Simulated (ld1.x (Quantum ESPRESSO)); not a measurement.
# K: generating and testing a PAW potential, part 2 of 2

Aim: build the potential from the settings below, then test how well it stands in for the atom: other configurations, scattering, ghost states and the plane-wave cutoff that it needs.

ld1.x (Quantum ESPRESSO) 7.5; LDA (PW92), scalar-relativistic. The steps go on from the part before.

## Step 3: Configuration tests

K.test.in

```
 &input
   title='K', zed=19., rel=1, dft='PW', iswitch=2,
   config='[Ar] 3d0 4s0.5 4p0'
 /
 &test
   file_pseudo='K.UPF', nconf=10,
   configts(1)='3s2 3p6 3d0 4s0.5 4p0',
   configts(2)='3s2 3p6 3d0 4s1 4p0',
   configts(3)='3s2 3p6 3d0 4s0 4p0',
   configts(4)='3s2 3p6 3d0 4s0 4p1',
   configts(5)='3s1 3p6 3d0 4s1 4p0',
   configts(6)='3s2 3p6 3d0.5 4s0.5 4p0',
   configts(7)='3s2 3p6 3d1 4s0 4p0',
   configts(8)='3s2 3p5 3d0 4s1 4p0',
   configts(9)='3s2 3p6 3d0 4s0.5 4p0', lsdts(9)=1,
   configts(10)='3s2 3p6 3d0 4s1 4p0', lsdts(10)=1
 /
```

The run is started by

```console
$ ld1.x < K.test.in > K.test.out
```

K.test.out, the pseudopotential blocks:

```text
     ---------------------- Testing the pseudopotential ----------------------

     K
     scalar relativistic calculation

     atomic number is 19.00   valence charge is  9.00
     dft =SLA  PW   NOGX NOGC   lsd =0 sic =0 latt =0  beta=0.20 tr2=1.0E-14
     mesh =1165 r(mesh) = 100.03909 xmin = -7.00 dx = 0.01250

     n l     nl             e AE (Ry)        e PS (Ry)    De AE-PS (Ry)
     1 0     3S   1( 2.00)       -2.79735       -2.79735       -0.00001
     2 1     3P   1( 6.00)       -1.59502       -1.59502       -0.00001
     3 2     3D   1( 0.00)       -0.12216       -0.12216       -0.00000
     2 0     4S   1( 0.50)       -0.32535       -0.32535       -0.00000
     3 1     4P   1( 0.00)       -0.18111       -0.18110       -0.00000

     eps = 1.0E-16  iter =  6

     Etot =   -1200.991547 Ry,    -600.495774 Ha,  -16340.322436 eV
     Etotps =  -109.666237 Ry,     -54.833119 Ha,   -1492.085169 eV

     Ekin =      70.434204 Ry,      35.217102 Ha,     958.306163 eV
     Encl =    -160.427802 Ry,     -80.213901 Ha,   -2182.731444 eV
     Ehrt =      43.781005 Ry,      21.890503 Ha,     595.670920 eV
     Ecxc =     -63.453644 Ry,     -31.726822 Ha,    -863.330808 eV
     (Ecc =     -16.430228 Ry,      -8.215114 Ha,    -223.544642 eV)

     ---------------------- End of pseudopotential test ----------------------

     ---------------------- Testing the pseudopotential ----------------------

     K
     scalar relativistic calculation

     atomic number is 19.00   valence charge is  9.00
     dft =SLA  PW   NOGX NOGC   lsd =0 sic =0 latt =0  beta=0.20 tr2=1.0E-14
     mesh =1165 r(mesh) = 100.03909 xmin = -7.00 dx = 0.01250

     n l     nl             e AE (Ry)        e PS (Ry)    De AE-PS (Ry)
     1 0     3S   1( 2.00)       -2.58581       -2.58578       -0.00004
     2 1     3P   1( 6.00)       -1.38463       -1.38454       -0.00009
     3 2     3D   1( 0.00)        0.00000        0.00000        0.00000
     2 0     4S   1( 1.00)       -0.17844       -0.17844        0.00000
     3 1     4P   1( 0.00)       -0.06162       -0.06165        0.00003

     eps = 7.4E-16  iter = 10

     Etot =   -1201.117112 Ry,    -600.558556 Ha,  -16342.030826 eV
     Etotps =  -109.791806 Ry,     -54.895903 Ha,   -1493.793616 eV
     dEtot_ae =      -0.125564 Ry
     dEtot_ps =      -0.125569 Ry,   Delta E=       0.000004 Ry

     Ekin =      70.561377 Ry,      35.280689 Ha,     960.036447 eV
     Encl =    -162.397609 Ry,     -81.198804 Ha,   -2209.532028 eV
     Ehrt =      45.609836 Ry,      22.804918 Ha,     620.553431 eV
     Ecxc =     -63.565410 Ry,     -31.782705 Ha,    -864.851466 eV
     (Ecc =     -16.430228 Ry,      -8.215114 Ha,    -223.544642 eV)

     ---------------------- End of pseudopotential test ----------------------

     ---------------------- Testing the pseudopotential ----------------------

     K
     scalar relativistic calculation

     atomic number is 19.00   valence charge is  9.00
     dft =SLA  PW   NOGX NOGC   lsd =0 sic =0 latt =0  beta=0.20 tr2=1.0E-14
     mesh =1165 r(mesh) = 100.03909 xmin = -7.00 dx = 0.01250

     n l     nl             e AE (Ry)        e PS (Ry)    De AE-PS (Ry)
     1 0     3S   1( 2.00)       -3.03990       -3.03987       -0.00002
     2 1     3P   1( 6.00)       -1.83545       -1.83555        0.00010
     3 2     3D   1( 0.00)       -0.28601       -0.28587       -0.00014
     2 0     4S   1( 0.00)       -0.45006       -0.45002       -0.00004
     3 1     4P   1( 0.00)       -0.26752       -0.26802        0.00049

     eps = 7.5E-15  iter = 10

     Etot =   -1200.793436 Ry,    -600.396718 Ha,  -16337.626998 eV
     Etotps =  -109.468133 Ry,     -54.734067 Ha,   -1489.389828 eV
     dEtot_ae =       0.198111 Ry
     dEtot_ps =       0.198104 Ry,   Delta E=       0.000007 Ry

     Ekin =      70.225456 Ry,      35.112728 Ha,     955.466004 eV
     Encl =    -158.135293 Ry,     -79.067647 Ha,   -2151.540271 eV
     Ehrt =      41.784833 Ry,      20.892416 Ha,     568.511612 eV
     Ecxc =     -63.343129 Ry,     -31.671564 Ha,    -861.827172 eV
     (Ecc =     -16.430228 Ry,      -8.215114 Ha,    -223.544642 eV)

     ---------------------- End of pseudopotential test ----------------------

     ---------------------- Testing the pseudopotential ----------------------

     K
     scalar relativistic calculation

     atomic number is 19.00   valence charge is  9.00
     dft =SLA  PW   NOGX NOGC   lsd =0 sic =0 latt =0  beta=0.20 tr2=1.0E-14
     mesh =1165 r(mesh) = 100.03909 xmin = -7.00 dx = 0.01250

     n l     nl             e AE (Ry)        e PS (Ry)    De AE-PS (Ry)
     1 0     3S   1( 2.00)       -2.69637       -2.69631       -0.00005
     2 1     3P   1( 6.00)       -1.49337       -1.49355        0.00018
     3 2     3D   1( 0.00)       -0.03787       -0.03783       -0.00005
     2 0     4S   1( 0.00)       -0.22710       -0.22704       -0.00007
     3 1     4P   1( 1.00)       -0.10363       -0.10363        0.00001

     eps = 3.7E-16  iter = 12

     Etot =   -1200.997436 Ry,    -600.498718 Ha,  -16340.402557 eV
     Etotps =  -109.672154 Ry,     -54.836077 Ha,   -1492.165673 eV
     dEtot_ae =      -0.005889 Ry
     dEtot_ps =      -0.005917 Ry,   Delta E=       0.000028 Ry

     Ekin =      70.400975 Ry,      35.200488 Ha,     957.854068 eV
     Encl =    -161.247309 Ry,     -80.623655 Ha,   -2193.881408 eV
     Ehrt =      44.669211 Ry,      22.334606 Ha,     607.755582 eV
     Ecxc =     -63.495032 Ry,     -31.747516 Ha,    -863.893916 eV
     (Ecc =     -16.430228 Ry,      -8.215114 Ha,    -223.544642 eV)

     ---------------------- End of pseudopotential test ----------------------

     ---------------------- Testing the pseudopotential ----------------------

     K
     scalar relativistic calculation

     atomic number is 19.00   valence charge is  9.00
     dft =SLA  PW   NOGX NOGC   lsd =0 sic =0 latt =0  beta=0.20 tr2=1.0E-14
     mesh =1165 r(mesh) = 100.03909 xmin = -7.00 dx = 0.01250

     n l     nl             e AE (Ry)        e PS (Ry)    De AE-PS (Ry)
     1 0     3S   1( 1.00)       -3.58912       -3.59464        0.00552  !
     2 1     3P   1( 6.00)       -2.34719       -2.35211        0.00492
     3 2     3D   1( 0.00)       -0.63884       -0.64070        0.00187
     2 0     4S   1( 1.00)       -0.65032       -0.65019       -0.00012
     3 1     4P   1( 0.00)       -0.43549       -0.47042        0.03493  !

     eps = 6.4E-15  iter = 18

     Etot =   -1198.042281 Ry,    -599.021140 Ha,  -16300.195618 eV
     Etotps =  -106.714292 Ry,     -53.357146 Ha,   -1451.921903 eV
     dEtot_ae =       2.949267 Ry
     dEtot_ps =       2.951946 Ry,   Delta E=      -0.002679 Ry

     Ekin =      66.545519 Ry,      33.272759 Ha,     905.397908 eV
     Encl =    -148.320320 Ry,     -74.160160 Ha,   -2018.000764 eV
     Ehrt =      37.551854 Ry,      18.775927 Ha,     510.919001 eV
     Ecxc =     -62.491344 Ry,     -31.245672 Ha,    -850.238048 eV
     (Ecc =     -16.430228 Ry,      -8.215114 Ha,    -223.544642 eV)

     ---------------------- End of pseudopotential test ----------------------

     ---------------------- Testing the pseudopotential ----------------------

     K
     scalar relativistic calculation

     atomic number is 19.00   valence charge is  9.00
     dft =SLA  PW   NOGX NOGC   lsd =0 sic =0 latt =0  beta=0.20 tr2=1.0E-14
     mesh =1165 r(mesh) = 100.03909 xmin = -7.00 dx = 0.01250

     n l     nl             e AE (Ry)        e PS (Ry)    De AE-PS (Ry)
     1 0     3S   1( 2.00)       -2.65390       -2.65392        0.00002
     2 1     3P   1( 6.00)       -1.45257       -1.45258        0.00001
     3 2     3D   1( 0.50)       -0.03073       -0.03073        0.00000
     2 0     4S   1( 0.50)       -0.21640       -0.21640        0.00000
     3 1     4P   1( 0.00)       -0.09492       -0.09494        0.00002

     eps = 5.8E-15  iter = 16

     Etot =   -1201.025341 Ry,    -600.512671 Ha,  -16340.782225 eV
     Etotps =  -109.700020 Ry,     -54.850010 Ha,   -1492.544814 eV
     dEtot_ae =      -0.033794 Ry
     dEtot_ps =      -0.033783 Ry,   Delta E=      -0.000011 Ry

     Ekin =      70.437359 Ry,      35.218680 Ha,     958.349096 eV
     Encl =    -161.632058 Ry,     -80.816029 Ha,   -2199.116186 eV
     Ehrt =      45.017418 Ry,      22.508709 Ha,     612.493169 eV
     Ecxc =     -63.522739 Ry,     -31.761370 Ha,    -864.270893 eV
     (Ecc =     -16.430228 Ry,      -8.215114 Ha,    -223.544642 eV)

     ---------------------- End of pseudopotential test ----------------------

     ---------------------- Testing the pseudopotential ----------------------

     K
     scalar relativistic calculation

     atomic number is 19.00   valence charge is  9.00
     dft =SLA  PW   NOGX NOGC   lsd =0 sic =0 latt =0  beta=0.20 tr2=1.0E-14
     mesh =1165 r(mesh) = 100.03909 xmin = -7.00 dx = 0.01250

     n l     nl             e AE (Ry)        e PS (Ry)    De AE-PS (Ry)
     1 0     3S   1( 2.00)       -2.68546       -2.68553        0.00007
     2 1     3P   1( 6.00)       -1.48467       -1.48477        0.00010
     3 2     3D   1( 1.00)       -0.04608       -0.04608        0.00000
     2 0     4S   1( 0.00)       -0.23084       -0.23084       -0.00001
     3 1     4P   1( 0.00)       -0.10927       -0.10929        0.00002

     eps = 6.5E-15  iter = 26

     Etot =   -1200.932535 Ry,    -600.466268 Ha,  -16339.519535 eV
     Etotps =  -109.607207 Ry,     -54.803604 Ha,   -1491.282026 eV
     dEtot_ae =       0.059012 Ry
     dEtot_ps =       0.059030 Ry,   Delta E=      -0.000018 Ry

     Ekin =      70.292218 Ry,      35.146109 Ha,     956.374348 eV
     Encl =    -161.130388 Ry,     -80.565194 Ha,   -2192.290613 eV
     Ehrt =      44.746207 Ry,      22.373104 Ha,     608.803164 eV
     Ecxc =     -63.515245 Ry,     -31.757622 Ha,    -864.168926 eV
     (Ecc =     -16.430228 Ry,      -8.215114 Ha,    -223.544642 eV)

     ---------------------- End of pseudopotential test ----------------------

     ---------------------- Testing the pseudopotential ----------------------

     K
     scalar relativistic calculation

     atomic number is 19.00   valence charge is  9.00
     dft =SLA  PW   NOGX NOGC   lsd =0 sic =0 latt =0  beta=0.20 tr2=1.0E-14
     mesh =1165 r(mesh) = 100.03909 xmin = -7.00 dx = 0.01250

     n l     nl             e AE (Ry)        e PS (Ry)    De AE-PS (Ry)
     1 0     3S   1( 2.00)       -3.54952       -3.55406        0.00455
     2 1     3P   1( 5.00)       -2.31191       -2.31328        0.00138
     3 2     3D   1( 0.00)       -0.61641       -0.61971        0.00329
     2 0     4S   1( 1.00)       -0.64635       -0.64717        0.00082
     3 1     4P   1( 0.00)       -0.43338       -0.44741        0.01403  !

     eps = 6.9E-15  iter = 27

     Etot =   -1199.282063 Ry,    -599.641032 Ha,  -16317.063721 eV
     Etotps =  -107.956263 Ry,     -53.978132 Ha,   -1468.819791 eV
     dEtot_ae =       1.709484 Ry
     dEtot_ps =       1.709974 Ry,   Delta E=      -0.000490 Ry

     Ekin =      68.441518 Ry,      34.220759 Ha,     931.194291 eV
     Encl =    -151.641085 Ry,     -75.820542 Ha,   -2063.182063 eV
     Ehrt =      37.845373 Ry,      18.922687 Ha,     514.912533 eV
     Ecxc =     -62.602070 Ry,     -31.301035 Ha,    -851.744553 eV
     (Ecc =     -16.430228 Ry,      -8.215114 Ha,    -223.544642 eV)

     ---------------------- End of pseudopotential test ----------------------

     ---------------------- Testing the pseudopotential ----------------------

     K
     scalar relativistic calculation

     atomic number is 19.00   valence charge is  9.00
     dft =SLA  PW   NOGX NOGC   lsd =1 sic =0 latt =0  beta=0.20 tr2=1.0E-14
     mesh =1165 r(mesh) = 100.03909 xmin = -7.00 dx = 0.01250

     n l     nl             e AE (Ry)        e PS (Ry)    De AE-PS (Ry)
     1 0     3S   1( 1.00)       -2.79686       -2.79683       -0.00004
     2 1     3P   1( 3.00)       -1.59518       -1.59515       -0.00003
     3 2     3D   1( 0.00)       -0.12987       -0.12987       -0.00000
     2 0     4S   1( 0.50)       -0.33730       -0.33730        0.00000
     3 1     4P   1( 0.00)       -0.19004       -0.19004       -0.00000
     1 0     3S   2( 1.00)       -2.79478       -2.79479        0.00001
     2 1     3P   2( 3.00)       -1.59179       -1.59179        0.00000
     3 2     3D   2( 0.00)       -0.10796       -0.10795       -0.00001
     2 0     4S   2( 0.00)       -0.30504       -0.30503       -0.00001
     3 1     4P   2( 0.00)       -0.16394       -0.16393       -0.00000

     eps = 2.6E-15  iter =  8

     Etot =   -1200.995359 Ry,    -600.497680 Ha,  -16340.374298 eV
     Etotps =  -109.670051 Ry,     -54.835026 Ha,   -1492.137065 eV
     dEtot_ae =      -0.003812 Ry
     dEtot_ps =      -0.003814 Ry,   Delta E=       0.000003 Ry

     Ekin =      70.441441 Ry,      35.220721 Ha,     958.404634 eV
     Encl =    -160.446077 Ry,     -80.223038 Ha,   -2182.980082 eV
     Ehrt =      43.793552 Ry,      21.896776 Ha,     595.841628 eV
     Ecxc =     -63.458968 Ry,     -31.729484 Ha,    -863.403245 eV
     (Ecc =     -16.430228 Ry,      -8.215114 Ha,    -223.544642 eV)

     ---------------------- End of pseudopotential test ----------------------

     ---------------------- Testing the pseudopotential ----------------------

     K
     scalar relativistic calculation

     atomic number is 19.00   valence charge is  9.00
     dft =SLA  PW   NOGX NOGC   lsd =1 sic =0 latt =0  beta=0.20 tr2=1.0E-14
     mesh =1165 r(mesh) = 100.03909 xmin = -7.00 dx = 0.01250

     n l     nl             e AE (Ry)        e PS (Ry)    De AE-PS (Ry)
     1 0     3S   1( 1.00)       -2.58180       -2.58171       -0.00009
     2 1     3P   1( 3.00)       -1.38162       -1.38149       -0.00014
     3 2     3D   1( 0.00)        0.00000        0.00000        0.00000
     2 0     4S   1( 1.00)       -0.19305       -0.19306        0.00000
     3 1     4P   1( 0.00)       -0.07092       -0.07097        0.00004
     1 0     3S   2( 1.00)       -2.57849       -2.57848       -0.00002
     2 1     3P   2( 3.00)       -1.37635       -1.37626       -0.00009
     3 2     3D   2( 0.00)        0.00000        0.00000        0.00000
     2 0     4S   2( 0.00)       -0.14644       -0.14643       -0.00001
     3 1     4P   2( 0.00)       -0.03811       -0.03812        0.00001

     eps = 5.4E-15  iter = 11

     Etot =   -1201.127771 Ry,    -600.563885 Ha,  -16342.175853 eV
     Etotps =  -109.802470 Ry,     -54.901235 Ha,   -1493.938710 eV
     dEtot_ae =      -0.136224 Ry
     dEtot_ps =      -0.136233 Ry,   Delta E=       0.000009 Ry

     Ekin =      70.580552 Ry,      35.290276 Ha,     960.297335 eV
     Encl =    -162.459899 Ry,     -81.229950 Ha,   -2210.379532 eV
     Ehrt =      45.658020 Ry,      22.829010 Ha,     621.209013 eV
     Ecxc =     -63.581143 Ry,     -31.790572 Ha,    -865.065526 eV
     (Ecc =     -16.430228 Ry,      -8.215114 Ha,    -223.544642 eV)

     ---------------------- End of pseudopotential test ----------------------
```

The tests as a table, with energies relative to 3s2 3p6 3d0 4s0.5 4p0. Spin-polarised rows fill open shells by Hund's rule and count from the unpolarised reference.

| valence configuration | charge | ΔE all-electron (eV) | error AE − PS (meV) |
| --- | --- | --- | --- |
| 3s2 3p6 3d0 4s1 4p0 | 0 | -1.708 | +0.1 |
| 3s2 3p6 3d0 4s0 4p0 | +1 | 2.695 | +0.1 |
| 3s2 3p6 3d0 4s0 4p1 | 0 | -0.080 | +0.4 |
| 3s1 3p6 3d0 4s1 4p0 | +1 | 40.127 | -36 |
| 3s2 3p6 3d0.5 4s0.5 4p0 | 0 | -0.460 | -0.1 |
| 3s2 3p6 3d1 4s0 4p0 | 0 | 0.803 | -0.2 |
| 3s2 3p5 3d0 4s1 4p0 | +1 | 23.259 | -6.7 |
| 3s2 3p6 3d0 4s0.5 4p0 (spin-polarised) | +0.5 | -0.052 | 0.0 |
| 3s2 3p6 3d0 4s1 4p0 (spin-polarised) | 0 | -1.853 | +0.1 |

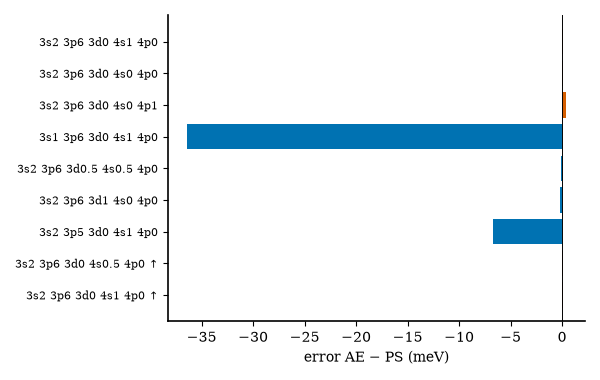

Error of the potential in each test configuration; ↑ marks spin-polarised tests.

## Step 4: Logarithmic derivatives

Taken from the files of the generation run. The phase is arctan(r·u′/u) with u = r·R, unwrapped, with energies in Ry. A pole is an energy at which the radial function vanishes at the test radius. The pseudo phase is shifted by a multiple of π to meet the all-electron one at the reference energy. Levels narrower than the energy grid can be missing from the poles. Left out: p, where the overlap operator is not positive , so their phases aren't trusted. The last column is the largest difference on the grid between −1 and +1 Ry.

```tsv
channel	radius (bohr)	reference (Ry)	poles AE	poles PS	window around the reference with phases within 0.05 rad (Ry)	largest difference near zero (rad)
s	3.40	-0.33	-2.78, 1.24	-2.78, 1.24	below 3.2	0.000
d	3.40	-0.12	0.26, 2.94	0.27, 2.94	below 1.2	0.022
```

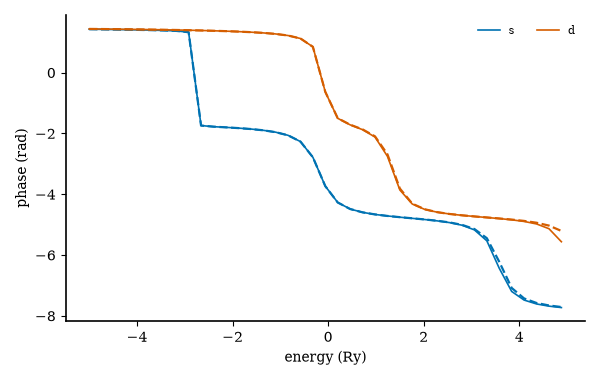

All-electron (solid) and pseudo (dashed) phases against energy.

## Step 5: Plane-wave convergence, by spherical Bessel functions

A separate test, outside the generator: the pseudo-atom's Hamiltonian at the reference potential is diagonalised in spherical Bessel functions j_l(qr) that vanish at 20 bohr, with q² up to the cutoff.

No cutoffs are read. The overlap operator is not positive in p (lowest eigenvalue -0.573), so the test is not defined there. The ghost test is not conclusive.

## Step 6: Results

The summary covers parts 1 to 2.

```
                                                quantity                             value
                                                 cutoffs                    not determined
                                            bound ghosts                    not determined
         largest test error (AE − PS), unpolarised tests  -36 meV, for 3s1 3p6 3d0 4s1 4p0
largest phase difference near zero energy, channels read                         0.022 rad
         lowest eigenvalue of the overlap (Bessel basis)                        -0.573 (p)
```

In words: The overlap operator is not positive definite in p, so a plane-wave run would break down once the basis is large enough. The worst unpolarised test, 3s1 3p6 3d0 4s1 4p0, is off by 36 meV on 40.1 eV; by total energies transferability rates as fair. No cutoffs are read. Ghosts could not be judged. Near zero energy the phases of the channels with partial waves that could be evaluated agree within 0.022 rad. These are tests on the free atom; a crystal test is still owed.

Run time: the calculation behind this needed 2.4 s of wall time on one thread of Arm Neoverse V1. The machine was shared with other jobs, which can slow a run.
